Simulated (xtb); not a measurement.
## SnNH4Cl: molecular dynamics

System: SnNH4Cl, SMILES [NH2][SnH2][Cl].
Method: GFN1-xTB (xtb 6.7.1).

The geometry was optimised with GFN1-xTB.

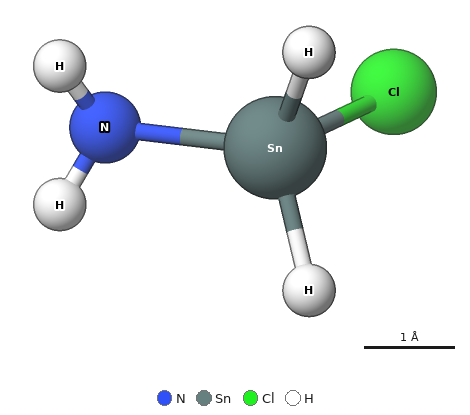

**Figure 1.** The structure as given in the input (ball-and-stick view, seen at a tilt). Sticks mark near contacts. Bond lengths as drawn: Cl–Sn 2.31 Å, H–N 1.00 Å, H–Sn 1.67 Å and N–Sn 2.03 Å.

### The input (start.xyz)
```
7

N     -0.998431    -0.060491    -0.846215
Sn     0.558704     0.047307     0.444703
Cl     0.835956    -2.105938     1.234878
H     -1.782286     0.492427    -0.556534
H     -0.740945     0.172514    -1.786135
H      0.198346     0.965789     1.788842
H      1.989856     0.420493    -0.325239
```

### File .CHRG
```
0
```

### File .UHF
```
0
```

### File xtb.inp
```
$md
   temp=200
   time=0.2
   step=0.5
   dump=20
   hmass=1
   shake=0
   nvt=false
$end
```

Hardware: 1 thread of Intel Xeon @ 2.50GHz (Skylake/Cascade Lake), 189 GiB of memory available, shared host.

Run as:
```bash
xtb --input xtb.inp --gfn 1 --md -- start.xyz > start.out 2> xtb.err
```

### Log
```
* xtb version 6.7.1
   ID    Z sym.   atoms
    1    7 N      1
    2   50 Sn     2
    3   17 Cl     3
    4    1 H      4-7

           -------------------------------------------------
          |                Calculation Setup                |
           -------------------------------------------------

          program call               : xtb --input xtb.inp --gfn 1 --md -- start.xyz
          coordinate file            : start.xyz
          omp threads                :                     1

           -------------------------------------------------
          |                 G F N 1 - x T B                 |
           -------------------------------------------------

      * Hamiltonian:
        H0-scaling (s, p, d)           1.850000    2.250000    2.000000
        zeta-weighting                 0.000000
      * Dispersion:
        s8                             2.400000
        a1                             0.630000
        a2                             5.000000
        s9                             0.000000
      * Repulsion:
        kExp                           1.500000
        rExp                           1.000000
      * Coulomb:
        alpha                          2.000000
        third order                    atomic
        anisotropic                    false
      * Halogen bond correction:
        rad-scale                      1.300000
        damping                        0.440000

          ...................................................
          :                      SETUP                      :
          :.................................................:
          :  # basis functions                  32          :
          :  # atomic orbitals                  30          :
          :  # shells                           16          :
          :  # electrons                        20          :
          :  # halogen bonds                     1          :
          :  max. iterations                   250          :
          :  Hamiltonian                  GFN1-xTB          :
          :  restarted?                      false          :
          :  GBSA solvation                  false          :
          :  PC potential                    false          :
          :  electronic temp.          300.0000000     K    :
          :  accuracy                    1.0000000          :
          :  -> integral cutoff          0.2500000E+02      :
          :  -> integral neglect         0.1000000E-07      :
          :  -> SCF convergence          0.1000000E-05 Eh   :
          :  -> wf. convergence          0.2000000E-04 e    :
          :  Broyden damping             0.4000000          :
          :  net charge                          0          :
          :  unpaired electrons                  0          :
          ...................................................

 iter      E             dE          RMSdq      gap      omega  full diag
   1    -12.1347207 -0.121347E+02  0.393E+00    4.45       0.0  T
   2    -12.1669166 -0.321959E-01  0.279E+00    5.26       1.0  T
   3    -12.1682705 -0.135394E-02  0.132E+00    4.96       1.0  T
   4    -12.1684357 -0.165160E-03  0.109E-01    5.01       1.0  T
   5    -12.1684481 -0.124118E-04  0.256E-02    5.02       1.5  T
   6    -12.1684493 -0.120702E-05  0.253E-03    5.01      14.9  T
   7    -12.1684494 -0.753092E-07  0.535E-04    5.02      70.7  T
   8    -12.1684494 -0.767496E-09  0.696E-05    5.02     543.1  T
   9    -12.1684494  0.162181E-11  0.316E-05    5.02    1195.1  T

   *** convergence criteria satisfied after 9 iterations ***

         #    Occupation            Energy/Eh            Energy/eV
      -------------------------------------------------------------
         1        2.0000           -0.9446121             -25.7042
       ...           ...                  ...                  ...
         4        2.0000           -0.5426422             -14.7660
         5        2.0000           -0.4955934             -13.4858
         6        2.0000           -0.4909424             -13.3592
         7        2.0000           -0.4753890             -12.9360
         8        2.0000           -0.4548549             -12.3772
         9        2.0000           -0.4537421             -12.3470
        10        2.0000           -0.4117656             -11.2047 (HOMO)
        11                         -0.2274378              -6.1889 (LUMO)
        12                         -0.1787253              -4.8634
        13                         -0.1589609              -4.3255
        14                         -0.1260759              -3.4307
        15                         -0.0934725              -2.5435
       ...                                ...                  ...
        30                          1.2792793              34.8110
      -------------------------------------------------------------
                  HL-Gap            0.1843278 Eh            5.0158 eV
             Fermi-level           -0.3196017 Eh           -8.6968 eV

 SCC (total)                   0 d,  0 h,  0 min,  0.014 sec
 SCC setup                      ...        0 min,  0.000 sec (  0.989%)
 Dispersion                     ...        0 min,  0.000 sec (  0.321%)
 classical contributions        ...        0 min,  0.000 sec (  0.180%)
 integral evaluation            ...        0 min,  0.003 sec ( 24.387%)
 iterations                     ...        0 min,  0.004 sec ( 29.282%)
 molecular gradient             ...        0 min,  0.006 sec ( 42.641%)
 printout                       ...        0 min,  0.000 sec (  1.956%)

         :::::::::::::::::::::::::::::::::::::::::::::::::::::
         ::                     SUMMARY                     ::
         :::::::::::::::::::::::::::::::::::::::::::::::::::::
         :: total energy             -12.113358258943 Eh    ::
         :: gradient norm              0.000079067826 Eh/a0 ::
         :: HOMO-LUMO gap              5.015815161422 eV    ::
         ::.................................................::
         :: SCC energy               -12.168449386331 Eh    ::
         :: -> electrostatic           0.021838884562 Eh    ::
         :: repulsion energy           0.057116506166 Eh    ::
         :: dispersion energy         -0.002025378779 Eh    ::
         :: halogen bond corr.         0.000000000000 Eh    ::
         :: add. restraining           0.000000000000 Eh    ::
         :: total charge              -0.000000000000 e     ::
         :::::::::::::::::::::::::::::::::::::::::::::::::::::

           -------------------------------------------------
          |                Property Printout                |
           -------------------------------------------------

    * Orbital Energies and Occupations

         #    Occupation            Energy/Eh            Energy/eV
      -------------------------------------------------------------
         1        2.0000           -0.9446121             -25.7042
         2        2.0000           -0.8692352             -23.6531
         3        2.0000           -0.7260507             -19.7568
         4        2.0000           -0.5426422             -14.7660
         5        2.0000           -0.4955934             -13.4858
         6        2.0000           -0.4909424             -13.3592
         7        2.0000           -0.4753890             -12.9360
         8        2.0000           -0.4548549             -12.3772
         9        2.0000           -0.4537421             -12.3470
        10        2.0000           -0.4117656             -11.2047 (HOMO)
        11                         -0.2274378              -6.1889 (LUMO)
        12                         -0.1787253              -4.8634
        13                         -0.1589609              -4.3255
        14                         -0.1260759              -3.4307
        15                         -0.0934725              -2.5435
        16                         -0.0903687              -2.4591
        17                         -0.0716266              -1.9491
        18                         -0.0630895              -1.7168
        19                         -0.0253502              -0.6898
        20                         -0.0179791              -0.4892
        21                         -0.0155000              -0.4218
       ...                                ...                  ...
        30                          1.2792793              34.8110
      -------------------------------------------------------------
                  HL-Gap            0.1843278 Eh            5.0158 eV
             Fermi-level           -0.3196017 Eh           -8.6968 eV

  Mulliken/CM5 charges         n(s)   n(p)   n(d)
     1N    -0.49546 -0.95668   1.480  4.015  0.000
     2Sn    0.21286  0.19006   1.877  1.619  0.291
     3Cl   -0.19069 -0.19729   1.939  5.261 -0.009
     4H     0.19342  0.38597   0.807  0.000  0.000
     5H     0.19343  0.38599   0.807  0.000  0.000
     6H     0.04322  0.09597   0.957  0.000  0.000
     7H     0.04321  0.09597   0.957  0.000  0.000

Wiberg/Mayer (AO) data.
largest (>0.10) Wiberg bond orders for each atom

 ---------------------------------------------------------------------------
     #   Z sym  total        # sym  WBO       # sym  WBO       # sym  WBO
 ---------------------------------------------------------------------------
     1   7 N    3.088 --     4 H    0.958     5 H    0.958     2 Sn   0.830
                             7 H    0.127     6 H    0.127
     2  50 Sn   3.073 --     3 Cl   0.953     1 N    0.830     6 H    0.646
                             7 H    0.646
     3  17 Cl   1.228 --     2 Sn   0.953
     4   1 H    0.963 --     1 N    0.958
     5   1 H    0.963 --     1 N    0.958
     6   1 H    1.002 --     2 Sn   0.646     7 H    0.134     1 N    0.127
     7   1 H    1.002 --     2 Sn   0.646     6 H    0.134     1 N    0.127
 ---------------------------------------------------------------------------

Topologies differ in total number of bonds
Writing topology from bond orders to xtbtopo.mol

 dipole moment from electron density (au)
     X       Y       Z
  -0.0430   1.8645  -0.5188  total (Debye):    4.920

           -------------------------------------------------
          | TOTAL ENERGY              -12.113358258943 Eh   |
          | GRADIENT NORM               0.000079067826 Eh/α |
          | HOMO-LUMO GAP               5.015815161422 eV   |
           -------------------------------------------------
           -------------------------------------------------
          |               Molecular Dynamics                |
           -------------------------------------------------
 trajectories on xtb.trj or xtb.trj.<n>

 MD time /ps        :    0.20
 dt /fs             :    0.50
 SCC accuracy       :    2.00
 temperature /K     :  200.00
 max steps          :   400
 block length (av.) :  5000
 dumpstep(trj) /fs  :   20.00    40
 dumpstep(coords)/fs: 1000.00  2000
 H atoms mass (amu) :     1
 # deg. of freedom  :    21
 SHAKE off
         time (ps)    <Epot>      Ekin   <T>   T     Etot       error
      0    0.00      0.00000   0.0361    0.    0.   -12.07726    0.0000
    200    0.10    -12.03735   0.0092  521.  277.   -12.07980   -0.0003
 average properties
 Epot               :  -12.066912805545089
 Epot (accurate SCC):  -12.097048020590703
 Ekin               :   1.6915467236290414E-002
 Etot               :  -12.049997338308799
 T                  :   508.71305912238790
 normal exit of md()

------------------------------------------------------------------------
------------------------------------------------------------------------
 total:
 *  cpu-time:     0 d,  0 h,  0 min,  4.833 sec
 * ratio c/w:     0.926 speedup
 SCF:
 *  cpu-time:     0 d,  0 h,  0 min,  0.014 sec
 * ratio c/w:     0.987 speedup
 MD:
 *  cpu-time:     0 d,  0 h,  0 min,  4.808 sec
 * ratio c/w:     0.926 speedup
```

### Trajectory as extended XYZ (Å, eV, eV/Å), 10 frames, from step=0 to step=9
```
7
Properties=species:S:1:pos:R:3 step=0 time_fs=0.0 energy=-329.62127
N    -0.9984   -0.0605   -0.8462
Sn    0.5587    0.0473    0.4447
Cl    0.8360   -2.1059    1.2349
H    -1.7823    0.4924   -0.5565
H    -0.7409    0.1725   -1.7861
H     0.1983    0.9658    1.7888
H     1.9899    0.4205   -0.3252
7
Properties=species:S:1:pos:R:3 step=1 time_fs=20.0 energy=-329.10741
N    -0.9533   -0.0501   -0.7906
Sn    0.5597    0.0635    0.4394
Cl    0.8340   -2.1706    1.2480
H    -1.7348    0.6845   -0.7488
H    -0.8252   -0.1946   -1.7286
H    -0.0965    1.1433    1.4844
H     1.6868    0.7614   -0.5069
7
Properties=species:S:1:pos:R:3 step=2 time_fs=40.0 energy=-328.93280
N    -1.0239   -0.0551   -0.8868
Sn    0.5645    0.0702    0.4465
Cl    0.8373   -2.1423    1.2312
H    -1.8836    0.6129   -0.8850
H    -1.2384   -0.7503   -1.5469
H     0.3106    0.6675    1.9428
H     2.1386    0.1325    0.0866
7
Properties=species:S:1:pos:R:3 step=3 time_fs=60.0 energy=-329.40452
N    -0.9253   -0.0241   -0.8504
Sn    0.5599    0.0514    0.4539
Cl    0.8266   -2.1052    1.2009
H    -1.7591    0.5740   -0.9589
H    -1.3075   -1.0110   -0.9922
H     0.0439    1.1000    1.6222
H     1.8922    0.4862   -0.3935
7
Properties=species:S:1:pos:R:3 step=4 time_fs=80.0 energy=-329.14579
N    -0.8960   -0.0979   -0.9089
Sn    0.5561    0.0502    0.4635
Cl    0.8220   -2.0903    1.1835
H    -1.2899    0.7491   -0.6007
H    -1.6446   -0.9009   -0.8249
H     0.3233    1.2538    1.5915
H     1.6846    0.6857   -0.5885
7
Properties=species:S:1:pos:R:3 step=5 time_fs=100.0 energy=-328.95836
N    -1.0157   -0.0958   -0.9552
Sn    0.5595    0.0707    0.4622
Cl    0.8413   -2.1219    1.1961
H    -1.3767    0.6481   -1.4283
H    -1.5742   -0.9149   -0.5279
H     0.4899    0.6136    2.0198
H     2.1303    0.1014   -0.1224
7
Properties=species:S:1:pos:R:3 step=6 time_fs=120.0 energy=-329.40434
N    -0.9516   -0.1267   -0.8838
Sn    0.5552    0.0801    0.4543
Cl    0.8455   -2.1802    1.2055
H    -0.9916    0.6700   -1.4344
H    -1.8001   -0.4133   -0.3360
H     0.0326    0.9743    1.7549
H     1.8940    0.6058   -0.4531
7
Properties=species:S:1:pos:R:3 step=7 time_fs=140.0 energy=-329.29336
N    -0.9229   -0.1554   -0.8394
Sn    0.5482    0.0694    0.4551
Cl    0.8474   -2.1559    1.1916
H    -0.6098    0.6457   -1.3509
H    -1.8697   -0.0583   -0.5180
H     0.2280    1.2114    1.6451
H     1.7423    0.8406   -0.4579
7
Properties=species:S:1:pos:R:3 step=8 time_fs=160.0 energy=-328.93232
N    -0.9859   -0.0941   -0.9386
Sn    0.5517    0.0549    0.4728
Cl    0.8581   -2.0734    1.1714
H    -1.1213    0.1960   -1.9205
H    -1.7868   -0.2118   -0.4672
H     0.4905    0.6293    2.0396
H     1.9982   -0.0364   -0.3261
7
Properties=species:S:1:pos:R:3 step=9 time_fs=180.0 energy=-329.22744
N    -0.9757   -0.1134   -0.8686
Sn    0.5530    0.0483    0.4626
Cl    0.8585   -2.0958    1.1868
H    -0.7594    0.6866   -1.5159
H    -1.8866   -0.0288   -0.7432
H     0.1070    1.1357    1.7071
H     1.8118    0.6396   -0.4462
```

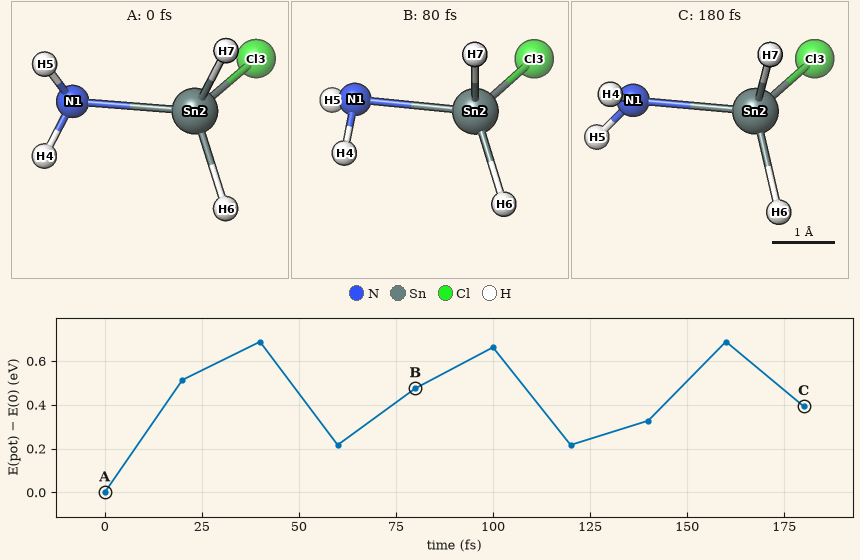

**Figure 2.** Frames of the molecular dynamics (ball-and-stick, seen at a tilt) above the curves, on which the letters mark them. The trajectory kept here has 10 frames over 180 fs. The potential energy ends 0.394 eV above its first value. After an unweighted best fit of the last frame on the first, the root-mean-square displacement is 0.80 Å, and H4 has moved furthest (1.48 Å).

### Key numbers

- outcome: finished
- trajectory: 10 frames kept, 180 fs
- electrons treated: 20
- potential energy (first step): −12.113358 hartree
- dispersion energy (first step): −0.002025 hartree
- basis functions (first step): 32
- wall time: 5.3 s
- peak memory: 0.07 GiB

Settings chosen away from the usual ones: method = gfn1-xtb; task = md; geo = {"prev": "A"}; x = {"md_temperature": 200, "md_time": 0.2, "time_step": 0.5, "md_dump": 20, "hydrogen_mass": 1, "shake": 0, "nvt": "false"}. So short a trajectory is not equilibrated.
